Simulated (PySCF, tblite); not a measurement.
# C₆H₁₂GaN: geometry, infrared bands and NMR shifts

Aim: predict the infrared bands and NMR shifts of C₆H₁₂GaN (`CC#[N+][GaH2-][C@@H]1C[C@@H]1C`).

Programs: tblite 0.8.0 and PySCF 2.14.0, with density-fitted response routines of our own. Each step states its level of theory. These are calculated values for one molecule in the gas phase, unless marked as measured. Atoms count from 0, in the outputs and in this text.

### Step 1. The starting structure

20 atoms, charge 0, multiplicity 1; geometry from: force field or distance geometry start.

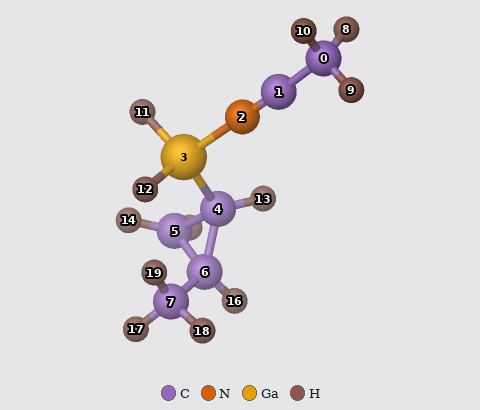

The starting geometry (carbon purple, nitrogen orange, gallium amber, hydrogen brown), atoms numbered.

### Step 2. Relaxing the molecule with GFN2-xTB

What the job is given:

```
{"job": {"kind": "relax", "xc": "GFN2-xTB", "basis": "xTB"}, "charge": 0, "multiplicity": 1}
C      4.134500    -1.589500    -0.980500
C      2.923800    -0.871000    -0.499800
N      1.998800    -0.306100    -0.084300
Ga     0.504400     0.628500     0.574000
C     -0.877400     0.709500    -0.810700
C     -1.958600     1.761000    -0.521800
C     -2.297700     0.286900    -0.592000
C     -2.697500    -0.457600     0.655800
H      4.615300    -1.036700    -1.799200
H      3.822600    -2.623600    -1.235800
H      4.895900    -1.684000    -0.163500
H      0.932300     2.146500     0.952800
H      0.033700    -0.104200     1.929800
H     -0.558600     0.594500    -1.897100
H     -1.902600     2.208900     0.502100
H     -2.192900     2.408000    -1.377100
H     -2.940700     0.062100    -1.471400
H     -3.608400    -0.054200     1.137000
H     -2.933400    -1.515800     0.335700
H     -1.898500    -0.552700     1.400900
```

Launch:

```
$ OMP_NUM_THREADS=1 python probes_run.py task.json out
```

The driver reads the jobs from task.json and runs them one after another.

Standard output:

```text
step      E/eV     max force
  0    -625.55576    2.073
  1    -625.82813    1.487
  2    -625.92357    4.231
  3    -625.99935    2.971
  4    -626.05403    0.457
  5    -626.07557    0.433
  6    -626.11191    0.603
  7    -626.12474    0.382
  8    -626.14218    0.333
  9    -626.15736    0.372
 10    -626.17319    0.377
 11    -626.18205    0.241
 12    -626.18837    0.184
 13    -626.19515    0.257
 14    -626.20132    0.267
 15    -626.20558    0.154
 16    -626.20846    0.126
 17    -626.21134    0.187
 18    -626.21472    0.227
 19    -626.21758    0.166
 20    -626.21937    0.091
 21    -626.22072    0.116
 22    -626.22240    0.156
 23    -626.22462    0.189
 24    -626.22707    0.153
 25    -626.22918    0.098
 26    -626.23084    0.149
 27    -626.23238    0.164
 28    -626.23392    0.110
 29    -626.23539    0.106
 30    -626.23706    0.101
 31    -626.23937    0.181
 32    -626.24269    0.210
 33    -626.24683    0.157
 34    -626.25081    0.126
 35    -626.25366    0.115
 36    -626.25554    0.122
 37    -626.25685    0.090
 38    -626.25773    0.081
 39    -626.25835    0.065
 40    -626.25889    0.061
 41    -626.25940    0.075
 42    -626.25990    0.115
 43    -626.26067    0.097
 44    -626.26195    0.076
 45    -626.26262    0.069
 46    -626.26335    0.090
 47    -626.26397    0.098
 48    -626.26500    0.113
 49    -626.26629    0.130
 50    -626.26767    0.107
 51    -626.26873    0.088
 52    -626.26961    0.073
 53    -626.27056    0.104
 54    -626.27175    0.127
 55    -626.27295    0.098
 56    -626.27387    0.070
 57    -626.27456    0.072
 58    -626.27512    0.062
 59    -626.27561    0.052
 60    -626.27591    0.072
 61    -626.27620    0.067
 62    -626.27651    0.039
 63    -626.27689    0.027
 64    -626.27711    0.029
 65    -626.27741    0.035
 66    -626.27765    0.034
 67    -626.27794    0.030
 68    -626.27820    0.029
 69    -626.27837    0.024
 70    -626.27845    0.016
 71    -626.27850    0.015
 72    -626.27855    0.014
 73    -626.27863    0.022
 74    -626.27871    0.025
 75    -626.27877    0.018
 76    -626.27882    0.015
 77    -626.27888    0.017
 78    -626.27896    0.031
 79    -626.27907    0.039
 80    -626.27920    0.037
 81    -626.27935    0.029
 82    -626.27952    0.031
 83    -626.27975    0.048
 84    -626.28010    0.066
 85    -626.28060    0.068
 86    -626.28122    0.070
 87    -626.28194    0.073
 88    -626.28277    0.069
 89    -626.28372    0.112
 90    -626.28483    0.126
 91    -626.28609    0.102
 92    -626.28739    0.116
 93    -626.28858    0.100
 94    -626.28817    0.175
 95    -626.29038    0.102
 96    -626.29122    0.081
 97    -626.29377    0.080
 98    -626.29437    0.082
 99    -626.29586    0.086
100    -626.29704    0.079
101    -626.29835    0.107
102    -626.29930    0.066
103    -626.30048    0.095
104    -626.30142    0.119
105    -626.30267    0.194
106    -626.30387    0.155
107    -626.30495    0.069
108    -626.30575    0.052
109    -626.30648    0.090
110    -626.30775    0.116
111    -626.30854    0.074
112    -626.30898    0.039
113    -626.30925    0.034
114    -626.30953    0.056
115    -626.30981    0.055
116    -626.31005    0.037
117    -626.31021    0.029
118    -626.31036    0.036
119    -626.31053    0.036
120    -626.31073    0.033
121    -626.31091    0.038
122    -626.31108    0.039
123    -626.31128    0.042
124    -626.31153    0.049
125    -626.31184    0.042
126    -626.31215    0.040
127    -626.31245    0.051
128    -626.31280    0.059
129    -626.31335    0.071
130    -626.31418    0.084
131    -626.31524    0.079
132    -626.31634    0.073
133    -626.31747    0.105
134    -626.31894    0.127
135    -626.32115    0.147
136    -626.32234    0.222
137    -626.32381    0.224
138    -626.32518    0.263
139    -626.32606    0.107
140    -626.32674    0.053
141    -626.32768    0.080
142    -626.32861    0.084
143    -626.33024    0.076
144    -626.33083    0.121
145    -626.33186    0.127
146    -626.33262    0.062
147    -626.33346    0.061
148    -626.33387    0.053
149    -626.33425    0.058
150    -626.33462    0.048
151    -626.33511    0.050
152    -626.33554    0.074
153    -626.33588    0.068
154    -626.33621    0.050
155    -626.33656    0.099
156    -626.33685    0.078
157    -626.33721    0.082
158    -626.33754    0.058
159    -626.33789    0.056
160    -626.33827    0.053
161    -626.33863    0.037
162    -626.33870    0.159
163    -626.33917    0.039
164    -626.33940    0.030
165    -626.33976    0.029
166    -626.33996    0.074
167    -626.34018    0.063
168    -626.34040    0.048
169    -626.34062    0.028
170    -626.34083    0.031
171    -626.34102    0.115
172    -626.34118    0.034
173    -626.34138    0.047
174    -626.34166    0.041
175    -626.34176    0.055
176    -626.34189    0.027
177    -626.34202    0.019
178    -626.34211    0.016
179    -626.34217    0.017
180    -626.34221    0.013
181    -626.34224    0.009
```

The steps of the relaxation: (not every step is listed)

```csv
step,energy from step 0 (eV),largest force (eV/Å)
0,0.0000,2.0735
1,-0.2724,1.4870
2,-0.3678,4.2312
3,-0.4436,2.9711
4,-0.4983,0.4569
5,-0.5198,0.4334
6,-0.5562,0.6029
7,-0.5690,0.3822
8,-0.5864,0.3329
24,-0.6713,0.1532
40,-0.7031,0.0610
56,-0.7181,0.0704
72,-0.7228,0.0141
88,-0.7270,0.0692
104,-0.7457,0.1186
120,-0.7550,0.0335
136,-0.7666,0.2220
152,-0.7798,0.0742
168,-0.7846,0.0482
176,-0.7861,0.0274
177,-0.7863,0.0188
178,-0.7864,0.0161
179,-0.7864,0.0173
180,-0.7865,0.0130
181,-0.7865,0.0093
```

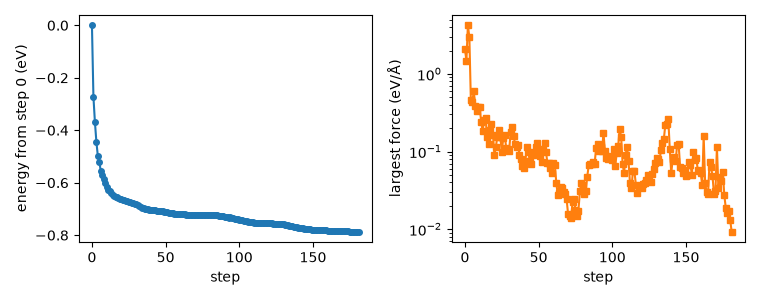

Energy and largest force along the relaxation.

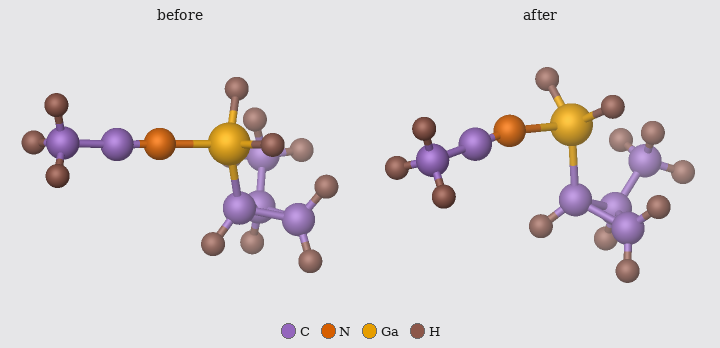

The geometry before (left) and after (right).

Close pairs (by a distance rule), those that changed most:

```csv
bond,before (Å),after (Å),change (Å)
N2–Ga3,1.882,2.004,+0.123
Ga3–H11,1.622,1.543,-0.079
Ga3–H12,1.611,1.540,-0.071
C0–C1,1.488,1.425,-0.062
C4–H13,1.138,1.093,-0.046
Ga3–C4,1.958,2.003,+0.045
C7–H18,1.130,1.092,-0.038
C5–H14,1.119,1.086,-0.033
```

The end geometry stands in the next job.

### Step 3. Vibrational analysis with GFN2-xTB

What the job is given:

```
{"job": {"kind": "ir", "xc": "GFN2-xTB", "basis": "xTB"}, "charge": 0, "multiplicity": 1}
C      4.103042    -1.014332    -1.191088
C      2.931426    -0.791864    -0.410683
N      1.991699    -0.615080     0.225239
Ga     0.176772    -0.181148     0.956656
C     -0.851547     0.089497    -0.740270
C     -1.468885     1.464335    -0.913231
C     -2.334931     0.302480    -0.564963
C     -2.904655     0.205285     0.828055
H      4.200564    -0.222555    -1.933826
H      4.027255    -1.976693    -1.697244
H      4.980506    -1.014098    -0.544305
H      0.611652     1.065811     1.754516
H      0.043544    -1.467042     1.793921
H     -0.574765    -0.392637    -1.680758
H     -1.291509     2.200565    -0.135250
H     -1.541038     1.888878    -1.906182
H     -2.997028    -0.070835    -1.341284
H     -3.830993     0.773358     0.924060
H     -3.103778    -0.836977     1.087237
H     -2.172477     0.603728     1.544352
```

Standard output:

```text
mode    cm-1     km/mol
  1     -39.6      0.02
  2      19.9      4.10
  3      24.3      5.94
  4      62.5      0.42
  5     104.3      1.36
  6     142.6      4.47
  7     158.5      1.60
  8     197.5      2.57
  9     217.1     10.44
 10     346.9      6.50
 11     351.3      1.45
 12     357.6      1.78
 13     381.8     29.11
 14     442.1    121.64
 15     508.8      9.03
 16     537.8     61.27
 17     601.3    393.92
 18     735.0    378.33
 19     831.0      1.23
 20     864.1      8.61
 21     909.9     10.82
 22     941.7      8.12
 23     986.1     19.43
 24     987.4     19.96
 25    1004.8     36.72
 26    1007.7     19.56
 27    1030.9      0.64
 28    1058.5      0.99
 29    1085.6      7.11
 30    1106.4      9.91
 31    1166.9      0.56
 32    1208.3      3.25
 33    1261.3      2.40
 34    1357.1     46.08
 35    1381.5      4.06
 36    1394.2     20.17
 37    1394.4     20.09
 38    1400.5      6.44
 39    1453.6      0.92
 40    1467.6      5.07
 41    1481.0      2.06
 42    1690.2    133.02
 43    1778.3    503.42
 44    2352.9    100.25
 45    2884.5     69.18
 46    2917.5     60.37
 47    2973.1     35.19
 48    2990.0     39.96
 49    3000.2     30.03
 50    3008.9     86.51
 51    3012.7      0.05
 52    3013.6      0.23
 53    3016.3      1.46
 54    3052.7     73.55
```

Which atoms move in the most intense modes:

```csv
cm⁻¹,km/mol,atoms
442,121.6,"H12 26 %, H11 22 %, C4 10 %"
601,393.9,"H12 48 %, H11 41 %"
735,378.3,"H11 51 %, H12 46 %"
1690,133.0,"H11 60 %, H12 39 %"
1778,503.4,"H12 60 %, H11 38 %"
2353,100.2,"C1 61 %, N2 38 %"
3009,86.5,"H14 51 %, H16 39 %"
3053,73.5,H15 90 %
```

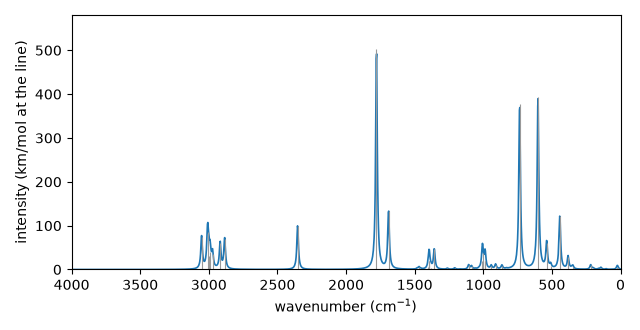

The infrared spectrum from these modes, unscaled. Lines are broadened to a width of 14 cm⁻¹ (Lorentzian).

### Step 4. NMR shieldings: PBE0/pcSseg-1

The job, as its differences from that of step 3:

```diff
@@ -1,2 +1,2 @@
-{"job": {"kind": "ir", "xc": "GFN2-xTB", "basis": "xTB"}, "charge": 0, "multiplicity": 1}
+{"job": {"kind": "nmr", "xc": "PBE0", "basis": "pcSseg-1"}, "charge": 0, "multiplicity": 1}
 C      4.103042    -1.014332    -1.191088
```

Method: GIAO PBE0/pcSseg-1 NMR shielding, non-relativistic, gas phase.

Standard output:

```text
coarse grid: 73280 points
cycle   1  E = -2214.4342397512  dE =  4.046e-01  |g| = 1.038e+00  |ddm| = 4.037e+00
cycle   2  E = -2214.2763720510  dE =  1.579e-01  |g| = 1.381e+00  |ddm| = 1.398e+00
cycle   3  E = -2214.5360476783  dE = -2.597e-01  |g| = 3.580e-01  |ddm| = 9.329e-01
cycle   4  E = -2214.5606625206  dE = -2.461e-02  |g| = 1.010e-01  |ddm| = 2.292e-01
cycle   5  E = -2214.5624976576  dE = -1.835e-03  |g| = 1.674e-02  |ddm| = 7.338e-02
cycle   6  E = -2214.5625630176  dE = -6.536e-05  |g| = 5.286e-03  |ddm| = 1.888e-02
cycle   7  E = -2214.5625692342  dE = -6.217e-06  |g| = 1.101e-03  |ddm| = 5.473e-03
final grid: 156000 points
cycle   8  E = -2214.5625233107  dE =  1.436e-07  |g| = 1.550e-03  |ddm| = 3.395e-03
cycle   9  E = -2214.5625224417  dE =  8.689e-07  |g| = 2.580e-03  |ddm| = 3.268e-03
cycle  10  E = -2214.5625237690  dE = -1.327e-06  |g| = 5.150e-04  |ddm| = 1.967e-03
cycle  11  E = -2214.5625238252  dE = -5.616e-08  |g| = 5.128e-05  |ddm| = 2.929e-04
cycle  12  E = -2214.5625238258  dE = -5.807e-10  |g| = 7.783e-06  |ddm| = 4.289e-05
converged SCF energy = -2214.5625238258

GIAO shielding tensors (ppm)
atom      isotropic    diamagn.    paramagn.     s11        s22        s33       span
  0 C      185.951     249.688     -63.737    177.791    178.059    202.002     24.211
  1 C       57.277     273.992    -216.715    -48.352    -46.845    267.027    315.379
  2 N       16.221     339.018    -322.797   -140.161   -139.095    327.919    468.079
  3 Ga    1507.469    2638.520   -1131.051   1413.283   1511.189   1597.935    184.652
  4 C      180.462     249.376     -68.914    140.650    176.687    224.049     83.399
  5 C      172.092     253.558     -81.466    146.620    161.274    208.381     61.761
  6 C      174.629     257.084     -82.455    146.423    163.166    214.298     67.874
  7 C      159.370     248.140     -88.770    136.519    158.395    183.197     46.678
  8 H       29.369      28.540       0.829     24.244     27.736     36.126     11.883
  9 H       29.393      27.131       2.262     24.358     27.437     36.384     12.026
 10 H       29.393      24.320       5.073     24.362     27.019     36.799     12.437
 11 H       27.922      30.281      -2.359     21.178     24.135     38.454     17.276
 12 H       27.719      30.170      -2.451     20.402     24.152     38.602     18.200
 13 H       32.104      34.572      -2.468     24.910     28.887     42.516     17.606
 14 H       31.691      32.738      -1.047     25.731     30.176     39.166     13.435
 15 H       30.936      32.489      -1.552     25.261     26.607     40.941     15.680
 16 H       30.854      32.887      -2.033     23.751     27.771     41.041     17.290
 17 H       30.067      27.600       2.467     25.221     26.976     38.004     12.783
 18 H       29.746      30.011      -0.265     25.398     27.447     36.392     10.994
 19 H       31.806      30.636       1.170     25.919     33.522     35.977     10.058
```

It took 85 s on 1 thread of AMD EPYC, shared host; peak memory 1.1 GiB.

Shifts follow as δ = σ(reference) − σ, with reference shieldings (ppm) from runs at the same level and on the same kind of geometry: 1H TMS 31.72, 13C TMS 186.9, 15N NH3 267.7. The references are single molecules in the gas phase, so shifts against H2O, NH3, PH3, H3PO4 or CFCl3 are not on the usual liquid scales and can be off by tens of ppm. Atoms listed in one row are averaged.

```csv
atoms,environment,σ (ppm),δ (ppm)
C1,nitrilium-type carbon,57.3,129.6
C7,methyl carbon,159.4,27.6
C5,three-membered-ring carbon,172.1,14.8
C6,three-membered-ring carbon,174.6,12.3
C4,three-membered-ring carbon,180.5,6.5
C0,methyl carbon α to a nitrile,186.0,1.0
H12,"hydrogen on a Ga bonded to C, N",27.72,4.00
H11,"hydrogen on a Ga bonded to C, N",27.92,3.79
"H8, H9, H10",hydrogen on a methyl carbon α to a nitrile,29.38,2.33
"H17, H18, H19",hydrogen on a methyl carbon,30.54,1.18
H16,hydrogen on a three-membered-ring carbon,30.85,0.86
H15,hydrogen on a three-membered-ring carbon,30.94,0.78
H14,hydrogen on a three-membered-ring carbon,31.69,0.03
H13,hydrogen on a three-membered-ring carbon,32.10,-0.39
N2,donor nitrogen of a Lewis adduct,16.2,251.5
Ga3,"Ga bonded to C, N, 2 H",1507,–
```

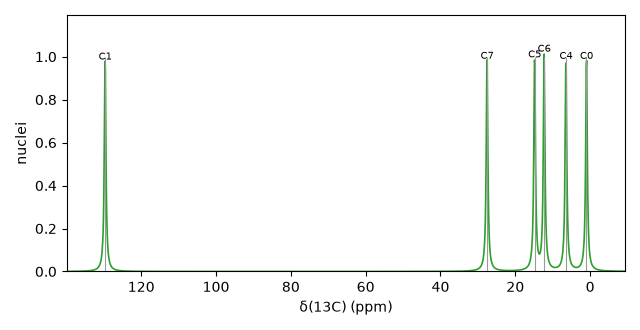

13C lines at the computed shifts, without couplings. Lines are broadened to a width of 0.51 ppm (Lorentzian).

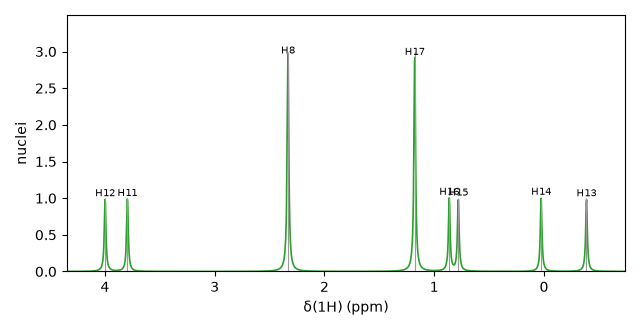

1H lines at the computed shifts, without couplings. Lines are broadened to a width of 0.02 ppm (Lorentzian).

The run also stored atomic charges by several schemes (e):

```csv
atoms,Mulliken,IAO,Hirshfeld,ESP fit
C0,-0.19,-0.46,-0.06,-0.59
C1,0.20,0.24,0.17,0.49
N2,-0.45,-0.12,-0.08,-0.31
Ga3,0.63,0.37,0.26,0.41
C4,-0.56,-0.42,-0.18,-0.36
C5,-0.15,-0.29,-0.11,-0.32
C6,-0.27,-0.12,-0.05,0.07
C7,-0.22,-0.40,-0.11,-0.50
```

Hirshfeld charges:

C0 -0.06; C1 0.17; N2 -0.08; Ga3 0.26; C4 -0.18; C5 -0.11; C6 -0.05; C7 -0.11; H8 0.09; H9 0.09; H10 0.09; H11 -0.17; H12 -0.17; H13 0.02; H14 0.03; H15 0.03; H16 0.04; H17 0.04; H18 0.04; H19 0.04

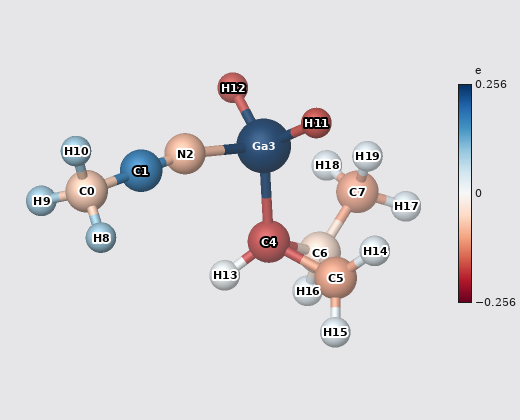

Hirshfeld charges, as colours on the atoms.

Mayer bond orders: C0–C1 1.06, C1–N2 2.76, N2–Ga3 0.26, Ga3–C4 0.72, C4–C5 0.94, C5–C6 0.95, C6–C7 1.04, C6–C4 0.94.

Ring of atoms C4, C5, C6: NICS(0) -45.1, NICS(1) -8.6, NICS(1)zz -22.8 ppm (means of both faces).

In rings of three or four atoms NICS is ruled by the nearby σ bonds, so it says little on aromaticity.

### Step 5. What came out

| quantity | value |
| --- | --- |
| strongest single infrared mode (GFN2-xTB) | 1778 cm⁻¹, 503 km/mol |
| zero-point energy (GFN2-xTB) | 96.7 kcal/mol |
| 13C shifts against TMS (PBE0/pcSseg-1) | 129.6, 27.6, 14.8, 12.3, 6.5, 1.0 ppm |
| 1H shifts against TMS (PBE0/pcSseg-1, means over atoms taken as alike) | 4.00, 3.79, 2.33, 1.18, 0.86, 0.78, 0.03, -0.39 ppm |
| 15N shifts against NH3 (PBE0/pcSseg-1) | 251.5 ppm |
| shieldings of Ga (PBE0/pcSseg-1) | Ga3 1507.5 ppm |

**Reading.** The optimisation took 181 steps and gained 0.786 eV; among the close pairs (by a distance rule), N2–Ga3 changed most, from 1.882 to 2.004 Å. The lowest mode is imaginary (40i cm⁻¹), so the xTB geometry is not a minimum. The strongest single mode, at 1778 cm⁻¹, moves mainly H12 and H11. Unscaled tight-binding wavenumbers are off by several per cent, some by more. Its intensities can rank the bands wrongly. At PBE0/pcSseg-1: The largest span, 468 ppm, is at N2, where the paramagnetic term is -323 ppm. Spin-orbit coupling is left out, which matters for shieldings and couplings at and beside the heavy atoms.
